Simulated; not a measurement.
GaAs wire along [111], 26 atoms a period, H-terminated: electronic bands.

Method: DFT r2SCAN, plane waves, PAW; bands of a perfect wire at the PBE geometry; PAW set soft_1. Settings: cutoff 500 eV, 1×1×7 k-mesh, Fermi-Dirac occupations, smearing width 0.05 eV, PAW set soft 1. The program's warnings: k point list ram cut and slots ram shed.

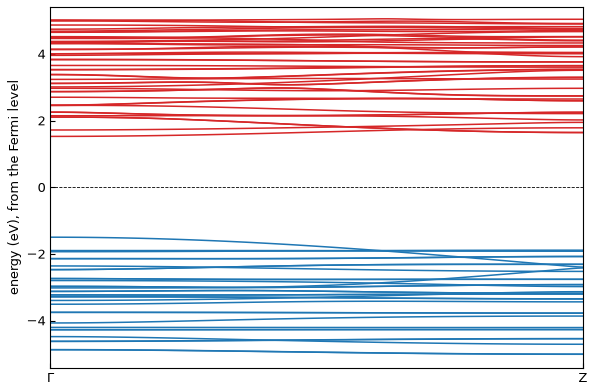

Electronic bands along the path; lines of filled and empty bands in two colours.

Q: Read off the main features.

The 394 valence electrons fill 197 bands exactly, which allows a gap. The path shows a direct gap of 3.03 eV (valence top at Γ, conduction bottom at Γ).

Electronic bands along the path, in eV, zero at the Fermi level; v1 is the highest filled band, c1 the lowest empty one:

```
point     v4     v3     v2     v1    c1    c2    c3    c4
    Γ  -1.94  -1.90  -1.90  -1.50  1.53  1.72  2.11  2.11
    Z  -2.08  -1.92  -1.92  -1.89  1.64  1.64  1.78  1.95
```

Run time: 36 min on 4 threads of Intel Xeon 6975P-C (Granite Rapids), shared host (SCF and bands, r2SCAN, Ga13As13H30, 56 atoms, k-mesh 1×1×7, cutoff 500 eV).

[Logs are printed without paths, hosts, clocks, repeated set-up lines and the standing remarks that a program may print on its own settings, such as how far it seeks lower states.]

[Hosts, paths, dates, database ids (printed as entryN), source tags and the programs' standing remarks are cut or masked in the printed files.]
